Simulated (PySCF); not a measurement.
# C3H6F2Si: core binding energies at several levels of theory, part 3 of 4

PySCF 2.14.0. Atoms count from 0. Earlier steps stand in the parts before.

**7. Core-electron binding energies: HF, X2C**

Job settings and geometry (Å):

```
{"job": {"kind": "xps", "xc": "HF"}, "charge": 0, "multiplicity": 1}
F     -1.168566    -0.647517     1.483033
C     -1.482882    -0.259275     0.217887
F     -2.096213    -1.298020    -0.390157
C     -0.245428     0.130914    -0.522702
C      0.762242     1.046704     0.188608
Si     1.416337    -0.656128    -0.183903
H     -2.218572     0.562570     0.304552
H     -0.459755     0.384270    -1.567622
H      0.536649     1.253984     1.241250
H      1.112479     1.929160    -0.356192
H      1.571053    -1.630165     0.919684
H      2.316005    -0.843443    -1.347799
```

Level: delta-SCF UKS HF, pcX-2 on the ionised atom, pcseg-1 elsewhere, spin-free X2C.

The program printed:

```text
ground state, core basis on atom 0 (F), 149 functions
  cycle   1  E = -605.44486362  |g| = 7.51e-01
  cycle   2  E = -605.54756177  |g| = 4.44e-01
  cycle   3  E = -605.58017368  |g| = 6.74e-02
  cycle   4  E = -605.58178896  |g| = 1.82e-02
  cycle   5  E = -605.58189715  |g| = 3.70e-03
  cycle   6  E = -605.58190464  |g| = 1.16e-03
  cycle   7  E = -605.58190539  |g| = 3.34e-04
  E(ground) = -605.58190539 Eh
hole in F 1s of atom 0
  cycle   1  E = -579.25481723  |g| = 2.56e+00
  cycle   2  E = -579.91961450  |g| = 1.17e+00
  cycle   3  E = -580.14269698  |g| = 8.89e-02
  cycle   4  E = -580.14471077  |g| = 2.48e-02
  cycle   5  E = -580.14497409  |g| = 1.20e-02
  cycle   6  E = -580.14506630  |g| = 3.51e-03
  cycle   7  E = -580.14507592  |g| = 1.19e-03
  cycle   8  E = -580.14507708  |g| = 4.57e-04
  E(ion) = -580.14507708 Eh   <S^2> = 0.7614   hole on atom = 1.000   binding energy = 692.171 eV
ground state, core basis on atom 1 (C), 149 functions
  cycle   1  E = -605.53728841  |g| = 6.35e-02
  cycle   2  E = -605.53769467  |g| = 3.67e-02
  cycle   3  E = -605.53789681  |g| = 3.46e-03
  cycle   4  E = -605.53789991  |g| = 6.38e-04
  cycle   5  E = -605.53790009  |g| = 2.71e-04
  E(ground) = -605.53790009 Eh
hole in C 1s of atom 1
  cycle   1  E = -594.12864652  |g| = 1.48e+00
  cycle   2  E = -594.42091727  |g| = 8.75e-01
  cycle   3  E = -594.65210435  |g| = 1.79e-01
  cycle   4  E = -594.66363744  |g| = 4.73e-02
  cycle   5  E = -594.66486762  |g| = 2.06e-02
  cycle   6  E = -594.66556587  |g| = 1.33e-02
  cycle   7  E = -594.66605603  |g| = 7.14e-03
  cycle   8  E = -594.66620060  |g| = 3.15e-03
  cycle   9  E = -594.66622613  |g| = 1.27e-03
  cycle  10  E = -594.66622940  |g| = 5.78e-04
  cycle  11  E = -594.66623014  |g| = 1.97e-04
  E(ion) = -594.66623014 Eh   <S^2> = 0.8041   hole on atom = 1.000   binding energy = 295.833 eV
ground state, core basis on atom 2 (F), 149 functions
  cycle   1  E = -605.58276322  |g| = 3.94e-02
  cycle   2  E = -605.58285640  |g| = 8.99e-03
  cycle   3  E = -605.58286666  |g| = 4.82e-03
  cycle   4  E = -605.58287004  |g| = 5.94e-04
  cycle   5  E = -605.58287022  |g| = 1.71e-04
  E(ground) = -605.58287022 Eh
hole in F 1s of atom 2
  cycle   1  E = -579.25811367  |g| = 2.56e+00
  cycle   2  E = -579.92266185  |g| = 1.17e+00
  cycle   3  E = -580.14503931  |g| = 9.05e-02
  cycle   4  E = -580.14716981  |g| = 2.57e-02
  cycle   5  E = -580.14746165  |g| = 1.21e-02
  cycle   6  E = -580.14755772  |g| = 3.52e-03
  cycle   7  E = -580.14756736  |g| = 1.23e-03
  cycle   8  E = -580.14756861  |g| = 4.83e-04
  E(ion) = -580.14756861 Eh   <S^2> = 0.7614   hole on atom = 1.000   binding energy = 692.130 eV
ground state, core basis on atom 3 (C), 149 functions
  cycle   1  E = -605.53341641  |g| = 6.16e-02
  cycle   2  E = -605.53382817  |g| = 3.49e-02
  cycle   3  E = -605.53401533  |g| = 3.73e-03
  cycle   4  E = -605.53401921  |g| = 6.29e-04
  cycle   5  E = -605.53401942  |g| = 2.47e-04
  E(ground) = -605.53401942 Eh
hole in C 1s of atom 3
  cycle   1  E = -594.28967709  |g| = 1.51e+00
  cycle   2  E = -594.60663272  |g| = 8.69e-01
  cycle   3  E = -594.85869230  |g| = 1.20e-01
  cycle   4  E = -594.86496025  |g| = 2.95e-02
  cycle   5  E = -594.86559251  |g| = 1.69e-02
  cycle   6  E = -594.86604305  |g| = 9.23e-03
  cycle   7  E = -594.86627177  |g| = 3.29e-03
  cycle   8  E = -594.86629802  |g| = 1.11e-03
  cycle   9  E = -594.86630061  |g| = 3.47e-04
  E(ion) = -594.86630061 Eh   <S^2> = 0.7909   hole on atom = 1.000   binding energy = 290.283 eV
ground state, core basis on atom 4 (C), 149 functions
  cycle   1  E = -605.53111104  |g| = 2.84e-02
  cycle   2  E = -605.53120731  |g| = 6.83e-03
  cycle   3  E = -605.53121772  |g| = 3.15e-03
  cycle   4  E = -605.53122015  |g| = 4.86e-04
  E(ground) = -605.53122015 Eh
hole in C 1s of atom 4
  cycle   1  E = -594.29292241  |g| = 1.50e+00
  cycle   2  E = -594.62408186  |g| = 8.43e-01
  cycle   3  E = -594.86190217  |g| = 1.10e-01
  cycle   4  E = -594.86736122  |g| = 2.35e-02
  cycle   5  E = -594.86801595  |g| = 1.53e-02
  cycle   6  E = -594.86843299  |g| = 8.74e-03
  cycle   7  E = -594.86862972  |g| = 3.40e-03
  cycle   8  E = -594.86865502  |g| = 1.25e-03
  cycle   9  E = -594.86865807  |g| = 3.66e-04
  E(ion) = -594.86865807 Eh   <S^2> = 0.7929   hole on atom = 1.000   binding energy = 290.143 eV
ground state, core basis on atom 5 (Si), 160 functions
  cycle   1  E = -605.59768536  |g| = 7.29e-02
  cycle   2  E = -605.59788689  |g| = 8.10e-03
  cycle   3  E = -605.59789956  |g| = 3.24e-03
  cycle   4  E = -605.59790254  |g| = 8.52e-04
  cycle   5  E = -605.59790288  |g| = 2.37e-04
  E(ground) = -605.59790288 Eh
hole in Si 1s of atom 5
  cycle   1  E = -536.64831711  |g| = 4.32e+00
  cycle   2  E = -537.58949316  |g| = 1.03e+00
  cycle   3  E = -537.70113814  |g| = 1.03e-01
  cycle   4  E = -537.70488279  |g| = 3.04e-02
  cycle   5  E = -537.70535596  |g| = 7.64e-03
  cycle   6  E = -537.70542418  |g| = 4.27e-03
  cycle   7  E = -537.70545836  |g| = 2.59e-03
  cycle   8  E = -537.70548440  |g| = 1.66e-03
  cycle   9  E = -537.70549734  |g| = 9.72e-04
  cycle  10  E = -537.70550317  |g| = 3.83e-04
  E(ion) = -537.70550317 Eh   <S^2> = 0.7581   hole on atom = 1.000   binding energy = 1847.446 eV
hole in Si 2p of atom 5
  cycle   1  E = -601.35921972  |g| = 1.21e+00
  cycle   2  E = -601.64546134  |g| = 4.20e-01
  cycle   3  E = -601.68220529  |g| = 3.69e-02
  cycle   4  E = -601.68305346  |g| = 1.72e-02
  cycle   5  E = -601.68327681  |g| = 6.99e-03
  cycle   6  E = -601.68335420  |g| = 4.11e-03
  cycle   7  E = -601.68339247  |g| = 2.08e-03
  cycle   8  E = -601.68340689  |g| = 1.14e-03
  cycle   9  E = -601.68341124  |g| = 6.83e-04
  cycle  10  E = -601.68341345  |g| = 4.03e-04
  E(ion) = -601.68341345 Eh   <S^2> = 0.7612   hole on atom = 1.002   binding energy = 106.519 eV
  2p3/2 = 106.333 eV   2p1/2 = 106.928 eV
```

Run time: 32 s. Hardware: 1 thread of Arm Neoverse V1, shared host; peak memory 0.52 GiB.

The holes in one table. −ε is the ground-state orbital energy:

| hole | stands for | environment | ΔSCF (eV; 2p as the shell's mean) | −ε (eV) | ⟨S²⟩ |
| --- | --- | --- | --- | --- | --- |
| F1s on F0 | F0 | fluorine of a CF2 group | 692.17 | 716.4 | 0.761 |
| C1s on C1 | C1 | sp3 CH bonded to 2 F | 295.83 | 310.5 | 0.804 |
| F1s on F2 | F2 | fluorine of a CF2 group | 692.13 | 716.3 | 0.761 |
| C1s on C3 | C3 | three-membered-ring carbon | 290.28 | 306.0 | 0.791 |
| C1s on C4 | C4 | three-membered-ring carbon | 290.14 | 305.8 | 0.793 |
| Si1s on Si5 | Si5 | silicon bonded to 2 C, 2 H, in a 3-membered ring | 1847.45 | 1876.2 | 0.758 |
| Si2p on Si5 | Si5 | silicon bonded to 2 C, 2 H, in a 3-membered ring | 106.53 | 115.3 | 0.761 |

With the spin-orbit splitting: Si5 2p3/2 106.33, 2p1/2 106.93 eV. The table gives each 2p level as the mean over the whole 2p shell (two parts 2p3/2, one part 2p1/2), which differs a little from the single hole in the log.

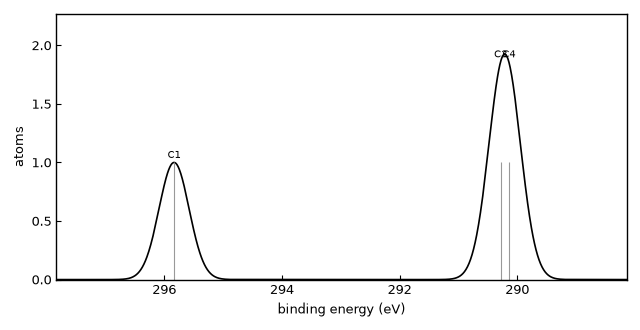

The C1s photoelectron lines, weighted by the number of atoms. Lines are broadened to a width of 0.60 eV (Gaussian).

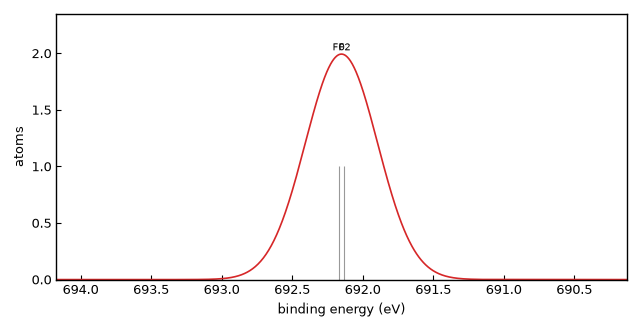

The F1s photoelectron lines, weighted by the number of atoms. Lines are broadened to a width of 0.60 eV (Gaussian).

**8. X-ray photoelectron lines: SCAN, X2C**

The job, as its differences from that of step 7:

```diff
@@ -1,2 +1,2 @@
-{"job": {"kind": "xps", "xc": "HF"}, "charge": 0, "multiplicity": 1}
+{"job": {"kind": "xps", "basis": "pcX-1"}, "charge": 0, "multiplicity": 1}
 F     -1.168566    -0.647517     1.483033
```

Level: delta-SCF UKS SCAN, pcX-1 on the ionised atom, pcseg-1 elsewhere, spin-free X2C.

The program printed:

```text
ground state, core basis on atom 0 (F), 128 functions
  cycle   1  E = -607.54395481  |g| = 7.58e-01
  cycle   2  E = -607.36794781  |g| = 1.22e+00
  cycle   3  E = -607.64704872  |g| = 6.48e-02
  cycle   4  E = -607.64778631  |g| = 4.29e-02
  cycle   5  E = -607.64809256  |g| = 1.04e-02
  cycle   6  E = -607.64810763  |g| = 2.80e-03
  cycle   7  E = -607.64811316  |g| = 1.30e-03
  cycle   8  E = -607.64811213  |g| = 2.05e-04
  E(ground) = -607.68048132 Eh
hole in F 1s of atom 0
  cycle   1  E = -581.29594844  |g| = 2.57e+00
  cycle   2  E = -580.64779349  |g| = 2.35e+00
  cycle   3  E = -581.93789539  |g| = 6.90e-01
  cycle   4  E = -582.11493304  |g| = 3.63e-01
  cycle   5  E = -582.16579724  |g| = 1.09e-01
  cycle   6  E = -582.16898873  |g| = 4.58e-02
  cycle   7  E = -582.16975215  |g| = 9.12e-03
  cycle   8  E = -582.16978830  |g| = 4.05e-03
  cycle   9  E = -582.16979635  |g| = 4.52e-04
  E(ion) = -582.20854353 Eh   <S^2> = 0.7566   hole on atom = 1.000   binding energy = 693.127 eV
ground state, core basis on atom 1 (C), 128 functions
  cycle   1  E = -607.64920647  |g| = 3.78e-02
  cycle   2  E = -607.64901923  |g| = 4.78e-02
  cycle   3  E = -607.64943221  |g| = 9.00e-03
  cycle   4  E = -607.64944509  |g| = 4.02e-03
  cycle   5  E = -607.64944776  |g| = 6.27e-04
  cycle   6  E = -607.64944798  |g| = 1.77e-04
  E(ground) = -607.67858123 Eh
hole in C 1s of atom 1
  cycle   1  E = -596.24595199  |g| = 1.50e+00
  cycle   2  E = -590.36100837  |g| = 3.33e+00
  cycle   3  E = -596.45146226  |g| = 8.56e-01
  cycle   4  E = -596.68475019  |g| = 5.46e-01
  cycle   5  E = -596.78156285  |g| = 1.40e-01
  cycle   6  E = -596.78847199  |g| = 5.18e-02
  cycle   7  E = -596.78972731  |g| = 1.51e-02
  cycle   8  E = -596.78981085  |g| = 6.96e-03
  cycle   9  E = -596.78982882  |g| = 3.27e-03
  cycle  10  E = -596.78983505  |g| = 1.37e-03
  cycle  11  E = -596.78983684  |g| = 4.32e-04
  E(ion) = -596.82114272 Eh   <S^2> = 0.7716   hole on atom = 1.000   binding energy = 295.446 eV
ground state, core basis on atom 2 (F), 128 functions
  cycle   1  E = -607.64752957  |g| = 4.69e-02
  cycle   2  E = -607.64728456  |g| = 5.05e-02
  cycle   3  E = -607.64781043  |g| = 1.40e-02
  cycle   4  E = -607.64783582  |g| = 5.97e-03
  cycle   5  E = -607.64784339  |g| = 8.99e-04
  cycle   6  E = -607.64784301  |g| = 2.68e-04
  E(ground) = -607.67991415 Eh
hole in F 1s of atom 2
  cycle   1  E = -581.29896807  |g| = 2.57e+00
  cycle   2  E = -580.33947838  |g| = 2.44e+00
  cycle   3  E = -581.78237299  |g| = 8.71e-01
  cycle   4  E = -582.11023253  |g| = 3.80e-01
  cycle   5  E = -582.16539597  |g| = 1.35e-01
  cycle   6  E = -582.17127127  |g| = 5.10e-02
  cycle   7  E = -582.17218869  |g| = 1.23e-02
  cycle   8  E = -582.17226014  |g| = 4.70e-03
  cycle   9  E = -582.17227246  |g| = 1.22e-03
  cycle  10  E = -582.17227326  |g| = 5.24e-04
  cycle  11  E = -582.17227247  |g| = 1.99e-04
  E(ion) = -582.21102534 Eh   <S^2> = 0.7569   hole on atom = 1.000   binding energy = 693.044 eV
ground state, core basis on atom 3 (C), 128 functions
  cycle   1  E = -607.65089396  |g| = 4.16e-02
  cycle   2  E = -607.65048468  |g| = 5.93e-02
  cycle   3  E = -607.65117983  |g| = 6.48e-03
  cycle   4  E = -607.65118572  |g| = 4.77e-03
  cycle   5  E = -607.65118817  |g| = 6.10e-04
  cycle   6  E = -607.65118847  |g| = 1.28e-04
  E(ground) = -607.68169056 Eh
hole in C 1s of atom 3
  cycle   1  E = -596.39196818  |g| = 1.52e+00
  cycle   2  E = -595.45174610  |g| = 2.00e+00
  cycle   3  E = -596.90527679  |g| = 4.15e-01
  cycle   4  E = -596.95190786  |g| = 2.52e-01
  cycle   5  E = -596.97075627  |g| = 6.06e-02
  cycle   6  E = -596.97212074  |g| = 7.50e-03
  cycle   7  E = -596.97215533  |g| = 4.46e-03
  cycle   8  E = -596.97216904  |g| = 2.27e-03
  cycle   9  E = -596.97217270  |g| = 1.26e-03
  cycle  10  E = -596.97217317  |g| = 5.12e-04
  cycle  11  E = -596.97217341  |g| = 2.37e-04
  E(ion) = -597.00218551 Eh   <S^2> = 0.7719   hole on atom = 1.000   binding energy = 290.604 eV
ground state, core basis on atom 4 (C), 128 functions
  cycle   1  E = -607.64980488  |g| = 4.20e-02
  cycle   2  E = -607.64933556  |g| = 5.86e-02
  cycle   3  E = -607.65018539  |g| = 4.58e-03
  cycle   4  E = -607.65018689  |g| = 3.39e-03
  cycle   5  E = -607.65019049  |g| = 7.74e-04
  cycle   6  E = -607.65019140  |g| = 1.56e-04
  E(ground) = -607.68048503 Eh
hole in C 1s of atom 4
  cycle   1  E = -596.39785896  |g| = 1.51e+00
  cycle   2  E = -595.61689602  |g| = 1.88e+00
  cycle   3  E = -596.92202817  |g| = 3.66e-01
  cycle   4  E = -596.96615450  |g| = 1.80e-01
  cycle   5  E = -596.97535627  |g| = 7.10e-02
  cycle   6  E = -596.97699733  |g| = 1.41e-02
  cycle   7  E = -596.97707837  |g| = 4.53e-03
  cycle   8  E = -596.97709110  |g| = 2.49e-03
  cycle   9  E = -596.97709432  |g| = 1.29e-03
  cycle  10  E = -596.97709570  |g| = 4.70e-04
  E(ion) = -597.00664846 Eh   <S^2> = 0.7709   hole on atom = 1.000   binding energy = 290.450 eV
ground state, core basis on atom 5 (Si), 140 functions
  cycle   1  E = -607.74773584  |g| = 1.83e-01
  cycle   2  E = -607.74725055  |g| = 5.95e-02
  cycle   3  E = -607.74662389  |g| = 7.19e-02
  cycle   4  E = -607.74814371  |g| = 9.69e-03
  cycle   5  E = -607.74815563  |g| = 3.80e-03
  cycle   6  E = -607.74815666  |g| = 2.96e-04
  E(ground) = -607.73670183 Eh
hole in Si 1s of atom 5
  cycle   1  E = -538.81575234  |g| = 4.35e+00
  cycle   2  E = -538.95108553  |g| = 2.10e+00
  cycle   3  E = -539.46853829  |g| = 7.88e-01
  cycle   4  E = -539.78979696  |g| = 3.71e-01
  cycle   5  E = -539.86490537  |g| = 1.50e-01
  cycle   6  E = -539.87594513  |g| = 3.90e-02
  cycle   7  E = -539.87632705  |g| = 1.90e-02
  cycle   8  E = -539.87646378  |g| = 4.06e-03
  cycle   9  E = -539.87647059  |g| = 1.43e-03
  cycle  10  E = -539.87647109  |g| = 3.89e-04
  E(ion) = -539.87361253 Eh   <S^2> = 0.7528   hole on atom = 1.000   binding energy = 1846.649 eV
hole in Si 2p of atom 5
  cycle   1  E = -603.47031755  |g| = 1.23e+00
  cycle   2  E = -603.32835692  |g| = 1.09e+00
  cycle   3  E = -603.73177737  |g| = 3.03e-01
  cycle   4  E = -603.78216121  |g| = 1.43e-01
  cycle   5  E = -603.79252531  |g| = 5.53e-02
  cycle   6  E = -603.79393209  |g| = 1.29e-02
  cycle   7  E = -603.79397960  |g| = 4.90e-03
  cycle   8  E = -603.79398871  |g| = 1.35e-03
  cycle   9  E = -603.79398932  |g| = 3.61e-04
  E(ion) = -603.79435370 Eh   <S^2> = 0.7515   hole on atom = 1.002   binding energy = 107.277 eV
  2p3/2 = 107.039 eV   2p1/2 = 107.660 eV
```

It took 41 s on 1 thread of Arm Neoverse V1, shared host; peak memory 0.52 GiB.

Binding energies by hole, beside the orbital energy of the ground state; the difference holds orbital relaxation and, for a density functional, its self-interaction error:

| hole | stands for | environment | ΔSCF (eV; 2p as the shell's mean) | −ε (eV) | ⟨S²⟩ |
| --- | --- | --- | --- | --- | --- |
| F1s on F0 | F0 | fluorine of a CF2 group | 693.13 | 666.6 | 0.757 |
| C1s on C1 | C1 | sp3 CH bonded to 2 F | 295.45 | 277.9 | 0.772 |
| F1s on F2 | F2 | fluorine of a CF2 group | 693.04 | 666.5 | 0.757 |
| C1s on C3 | C3 | three-membered-ring carbon | 290.60 | 274.0 | 0.772 |
| C1s on C4 | C4 | three-membered-ring carbon | 290.45 | 273.8 | 0.771 |
| Si1s on Si5 | Si5 | silicon bonded to 2 C, 2 H, in a 3-membered ring | 1846.65 | 1793.6 | 0.753 |
| Si2p on Si5 | Si5 | silicon bonded to 2 C, 2 H, in a 3-membered ring | 107.25 | 96.5 | 0.752 |

With the spin-orbit splitting: Si5 2p3/2 107.04, 2p1/2 107.66 eV. The table gives each 2p level as the mean over the whole 2p shell (two parts 2p3/2, one part 2p1/2), which differs a little from the single hole in the log.

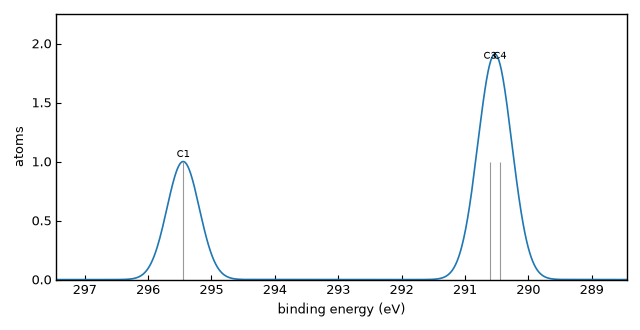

The C1s photoelectron lines, weighted by the number of atoms. Lines are broadened to a width of 0.60 eV (Gaussian).

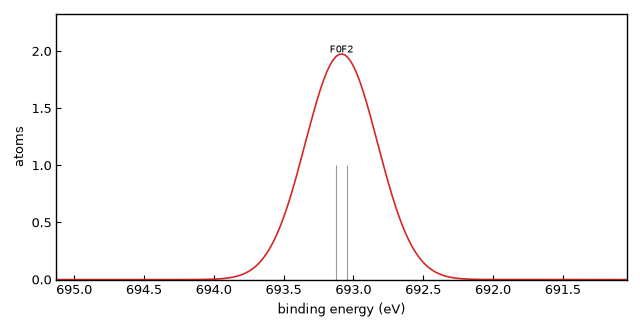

The F1s photoelectron lines, weighted by the number of atoms. Lines are broadened to a width of 0.60 eV (Gaussian).

(Part 3 of 4 ends here.)
